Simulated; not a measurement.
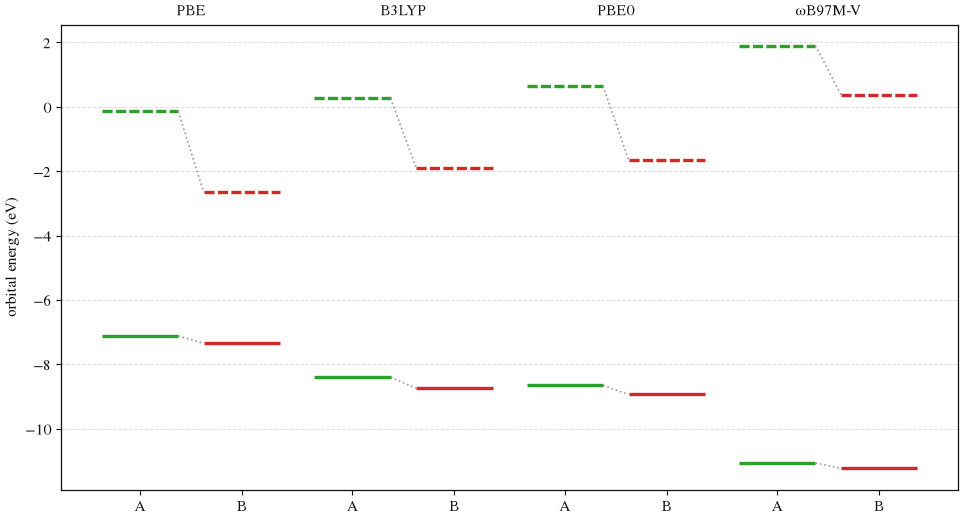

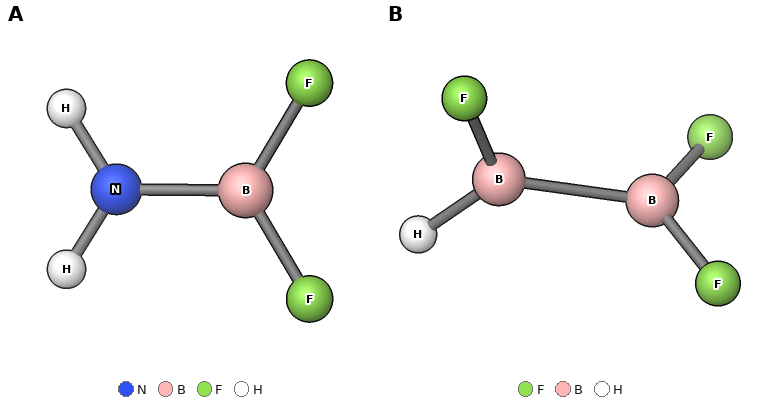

One change: A, BNH₂F₂ (SMILES NB(F)F), becomes B, B₂HF₃ (SMILES FBB(F)F). NH₂ on B is replaced by BHF (bound through B). HOMO (solid) and LUMO (dashed) computed in def2-TZVPP at PBE0-D4/def2-TZVP geometries, both minima by their frequencies, gas phase. Empty levels above zero depend strongly on the basis.

Q: What does the change do to HOMO and LUMO?

A: PBE: the HOMO falls by 0.23 eV, the LUMO falls by 2.52 eV, and the separation goes from 6.97 to 4.69 eV. B3LYP: the HOMO falls by 0.34 eV, the LUMO falls by 2.15 eV, and the separation goes from 8.66 to 6.85 eV. PBE0: the HOMO falls by 0.28 eV, the LUMO falls by 2.29 eV, and the separation goes from 9.30 to 7.29 eV. ωB97M-V: the HOMO falls by 0.17 eV, the LUMO falls by 1.52 eV, and the separation goes from 12.96 to 11.62 eV.

Q: Do the functionals agree on the effect?

A: They agree on the direction for both levels; the HOMO shift lies between −0.34 and −0.17 eV and the LUMO shift between −2.52 and −1.52 eV, while the separations themselves differ by up to 6.9 eV between functionals.

Note: one conformer of each flexible molecule.
